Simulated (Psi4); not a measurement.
**Polarizability calculation of SiH2F2**

The run: polarizability calculation of SiH2F2, SMILES F[SiH2]F. Method and program: PBE/aug-pcseg-1, RKS (Psi4 1.11).

The geometry comes from this level: PBE0-D4/def2-TZVP.

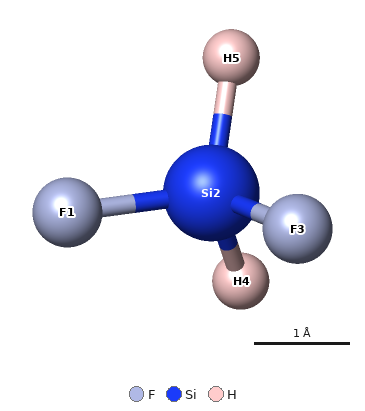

**Figure 1.** The structure as given in the input (ball-and-stick view, seen at a tilt; atoms are numbered from 1 in the order of the input). Bond lengths as drawn: F–Si 1.59 Å and H–Si 1.47 Å.

Key numbers:

| quantity | value |
| --- | --- |
| outcome | converged |
| total energy | −490.106260 hartree |
| basis functions | 91 |
| HOMO | −8.45 eV |
| LUMO | −0.85 eV |
| dipole moment | 1.42 D |
| hardware | 1 thread of Intel Xeon (Granite Rapids), 12 GiB of memory available, shared host |
| wall time | 35 s |
| peak memory | 0.71 GiB |

The input (f2h2si.py):
```python
import psi4

psi4.set_memory(1600000000)
psi4.set_num_threads(1)
psi4.core.set_output_file('run.log', False)

mol = psi4.geometry("""
F     -1.079010     0.538200     0.980720
Si    -0.005220    -0.000540    -0.054090
F      1.247630    -0.520590     0.766910
H     -0.590470    -1.138740    -0.786300
H      0.427070     1.121680    -0.907250
symmetry c1
""")

psi4.set_options({
    'basis': 'aug-pcseg-1',
    'puream': True,
    'scf_type': 'pk',
    'dft_radial_points': 99,
    'dft_spherical_points': 590,
})

E = psi4.properties('PBE', properties=['dipole_polarizabilities'])
print('E =', round(E, 9))
```

Run as:
```bash
python f2h2si.py
```

The program's output:
```
=> Loading Basis Set <=

    Name: AUG-PCSEG-1
    Role: ORBITAL
    Keyword: BASIS

         ---------------------------------------------------------
                                   SCF
                              RKS Reference
                        1 Threads,   1525 MiB Core
         ---------------------------------------------------------

  ==> Geometry <==

    Molecular point group: c1
    Full point group: C1

    Geometry (in Angstrom), charge = 0, multiplicity = 1:

       Center              X                  Y                   Z               Mass
    ------------   -----------------  -----------------  -----------------  -----------------
         F           -1.121557710394     0.533754293460     0.539737834991    18.998403162730
         SI          -0.047767710394    -0.004985706540    -0.495072165009    27.976926534650
         F            1.205082289606    -0.525035706540     0.325927834991    18.998403162730
         H           -0.633017710394    -1.143185706540    -1.227282165009     1.007825032230
         H            0.384522289606     1.117234293460    -1.348232165009     1.007825032230

  Running in c1 symmetry.

  Rotational constants: A =      0.81893  B =      0.25694  C =      0.21076 [cm^-1]
  Rotational constants: A =  24550.89169  B =   7702.93289  C =   6318.35206 [MHz]
  Nuclear repulsion =  118.741930693433218

  Charge       = 0
  Multiplicity = 1
  Electrons    = 34
  Nalpha       = 17
  Nbeta        = 17

  ==> Algorithm <==

  SCF Algorithm Type is PK.
  DIIS enabled.
  MOM disabled.
  Fractional occupation disabled.
  Guess Type is SAD.
  Energy threshold   = 1.00e-06
  Density threshold  = 1.00e-06
  Integral threshold = 1.00e-12

  ==> Primary Basis <==

  Basis Set: AUG-PCSEG-1
    Blend: AUG-PCSEG-1
    Number of shells: 39
    Number of basis functions: 91
    Number of Cartesian functions: 97
    Spherical Harmonics?: true
    Max angular momentum: 2

  ==> DFT Potential <==

   => LibXC <=

    Version 7.1.2

   => Composite Functional: PBE <=

    PBE GGA Exchange-Correlation Functional

    Deriv               =              1
    GGA                 =           TRUE
    Meta                =          FALSE

    Exchange Hybrid     =          FALSE
    MP2 Hybrid          =          FALSE

   => Exchange Functionals <=

    1.0000     XC_GGA_X_PBE

   => Correlation Functionals <=

    1.0000     XC_GGA_C_PBE

   => LibXC Density Thresholds  <==

    XC_GGA_C_PBE:  1.00E-12
    XC_GGA_X_PBE:  1.00E-15

   => Molecular Quadrature <=

    Radial Scheme          =       TREUTLER
    Pruning Scheme         =           NONE
    Nuclear Scheme         =       TREUTLER

    Blocking Scheme        =         OCTREE
    BS radius alpha        =              1
    Pruning alpha          =              1
    Radial Points          =             99
    Spherical Points       =            590
    Total Points           =         284362
    Total Blocks           =           2122
    Max Points             =            256
    Max Functions          =             90
    Weights Tolerance      =       1.00E-15

  ==> Integral Setup <==

  Using in-core PK algorithm.
   Calculation information:
      Number of atoms:                   5
      Number of AO shells:              39
      Number of primitives:             71
      Number of atomic orbitals:        97
      Number of basis functions:        91

      Integral cutoff                 1.00e-12
      Number of threads:                 1

  Performing in-core PK
  Using 17526782 doubles for integral storage.
  We computed 299087 shell quartets total.
  Whereas there are 304590 unique shell quartets.

  ==> DiskJK: Disk-Based J/K Matrices <==

    J tasked:                  Yes
    K tasked:                   No
    wK tasked:                  No
    Memory [MiB]:              523
    Schwarz Cutoff:          1E-12

  Cached 50.0% of DFT collocation blocks in 0.341 [GiB].

  Minimum eigenvalue in the overlap matrix is 6.0729592848E-04.
  Reciprocal condition number of the overlap matrix is 8.0942926822E-05.
    Using symmetric orthogonalization.

  ==> Pre-Iterations <==

  SCF Guess: Superposition of Atomic Densities via on-the-fly atomic UHF (no occupation information).

   -------------------------
    Irrep   Nso     Nmo
   -------------------------
     A         91      91
   -------------------------
    Total      91      91
   -------------------------

  ==> Iterations <==

                        Total Energy        Delta E     RMS |[F,P]|

   @RKS iter SAD:  -489.73516388162807   -4.89735e+02   0.00000e+00
   @RKS iter   1:  -489.99421271742483   -2.59049e-01   6.15440e-03 DIIS/ADIIS
   @RKS iter   2:  -489.72652308869164    2.67690e-01   1.19572e-02 DIIS/ADIIS
   @RKS iter   3:  -490.10245691583668   -3.75934e-01   8.87572e-04 DIIS/ADIIS
   @RKS iter   4:  -490.10615147102914   -3.69456e-03   1.59864e-04 DIIS/ADIIS
   @RKS iter   5:  -490.10625237748934   -1.00906e-04   3.85126e-05 DIIS
   @RKS iter   6:  -490.10625945415075   -7.07666e-06   4.91537e-06 DIIS
   @RKS iter   7:  -490.10625952390876   -6.97580e-08   1.11668e-06 DIIS
   @RKS iter   8:  -490.10625952762905   -3.72029e-09   1.62390e-07 DIIS
  Energy and wave function converged.

  ==> Post-Iterations <==

   Electrons on quadrature grid:
      Ntotal   =   33.9999948108 ; deviation = -5.189e-06

    Orbital Energies [Eh]
    ---------------------

    Doubly Occupied:

       1A    -65.483591     2A    -24.266372     3A    -24.266366
       4A     -5.134505     5A     -3.551211     6A     -3.548468
       7A     -3.544684     8A     -1.125792     9A     -1.108391
      10A     -0.531738    11A     -0.454136    12A     -0.434192
      13A     -0.428370    14A     -0.389733    15A     -0.379539
      16A     -0.375373    17A     -0.310570

    Virtual:

      18A     -0.031105    19A     -0.025375    20A     -0.007035
      21A      0.016181    22A      0.028913    23A      0.039849
      24A      0.041408    25A      0.046331    26A      0.087949
      27A      0.089305    28A      0.091909    29A      0.112715
      30A      0.115107    31A      0.152785    32A      0.168108
      33A      0.185669    34A      0.193850    35A      0.197057
      36A      0.197970    37A      0.200306    38A      0.214260
      39A      0.219947    40A      0.234076    41A      0.244547
      42A      0.249864    43A      0.279057    44A      0.281196
      45A      0.320977    46A      0.328869    47A      0.337741
      48A      0.342424    49A      0.463211    50A      0.465560
      51A      0.472171    52A      0.512565    53A      0.543406
      54A      0.620904    55A      0.639702    56A      0.646403
      57A      0.673673    58A      0.690956    59A      0.795716
      60A      0.841815    61A      0.869819    62A      0.927324
      63A      0.966254    64A      0.983109    65A      0.996600
      66A      1.027457    67A      1.047953    68A      1.221452
      69A      1.242354    70A      1.266363    71A      1.282510
      72A      1.753967    73A      1.782245    74A      1.848112
      75A      1.909115    76A      1.962166    77A      1.991786
      78A      2.338103    79A      2.354222    80A      2.390734
      81A      2.555643    82A      2.694612    83A      2.696930
      84A      2.703823    85A      2.706555    86A      2.732884
      87A      2.748895    88A      2.764013    89A      2.776339
      90A      3.050410    91A      3.161343

    Final Occupation by Irrep:
              A
    DOCC [    17 ]
    NA   [    17 ]
    NB   [    17 ]

  @RKS Final Energy:  -490.10625952762905

   => Energetics <=

    Nuclear Repulsion Energy =            118.7419306934332184
    One-Electron Energy =                -916.9759615404379929
    Two-Electron Energy =                 350.4129332022028507
    DFT Exchange-Correlation Energy =     -42.2851618828271540
    Empirical Dispersion Energy =           0.0000000000000000
    VV10 Nonlocal Energy =                  0.0000000000000000
    Total Energy =                       -490.1062595276290494

Computation Completed

Properties will be evaluated at   0.000000,   0.000000,   0.000000 [a0]

Properties computed using the PBE density matrix

 Multipole Moments:

 ------------------------------------------------------------------------------------
     Multipole            Electronic (a.u.)      Nuclear  (a.u.)        Total (a.u.)
 ------------------------------------------------------------------------------------

 L = 1.  Multiply by 2.5417464519 to convert [e a0] to [Debye]
 Dipole X            :          0.2589567           -0.3127915           -0.0538349
 Dipole Y            :          0.0270594           -0.0326621           -0.0056026
 Dipole Z            :          2.6841323           -3.2418887           -0.5577564
 Magnitude           :                                                    0.5603765

 ------------------------------------------------------------------------------------

         ---------------------------------------------------------
                       CPSCF Linear Response Solver
         ---------------------------------------------------------

   ==> Requested Responses <==

    Dipole polarizabilities

   ==> Coupled-Perturbed RKS Solver <==

    Maxiter             =         100
    Convergence         =   1.000E-06
    Number of equations =           3
   -----------------------------------------------------
     Iter   Residual RMS      Max RMS  Remain  Time [s]
   -----------------------------------------------------
    Guess      2.668e+00    2.717e+00       3         3
        1      1.286e+00    1.512e+00       3         5
        2      3.005e-01    3.318e-01       3         7
        3      5.453e-02    5.708e-02       3        10
        4      1.374e-02    1.821e-02       3        12
        5      4.166e-03    5.922e-03       3        14
        6      7.136e-04    8.586e-04       3        16
        7      9.044e-05    9.361e-05       3        18
        8      1.146e-05    1.376e-05       3        20
        9      1.809e-06    2.531e-06       3        22
       10      2.778e-07    3.878e-07       0        23
   -----------------------------------------------------

    Solver has converged.

   ==> Response Properties <==

    => Dipole polarizabilities <=

              X          Y          Z
    ----- ---------- ---------- ----------
      X     26.64476    0.93944    0.00896
      Y      0.93944   28.30209   -0.10541
      Z      0.00896   -0.10541   26.83560

	total time  =         33 seconds =       0.55 minutes
```

Standard output:
```
E = -490.106259528
```

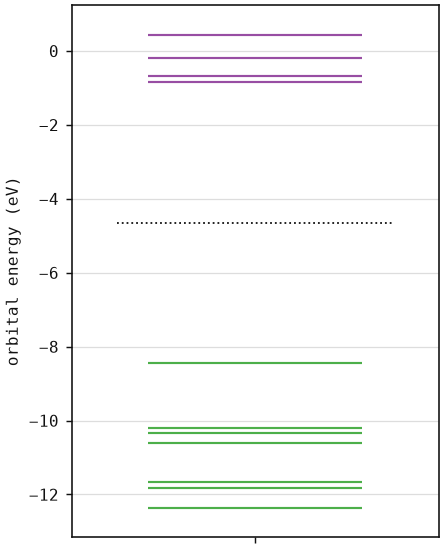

**Figure 2.** Orbital energies near the frontier; the dotted line parts filled from empty levels, and levels within 0.02 eV of each other stand side by side. Highest filled −8.45 eV, lowest empty −0.85 eV, 7.60 eV apart.
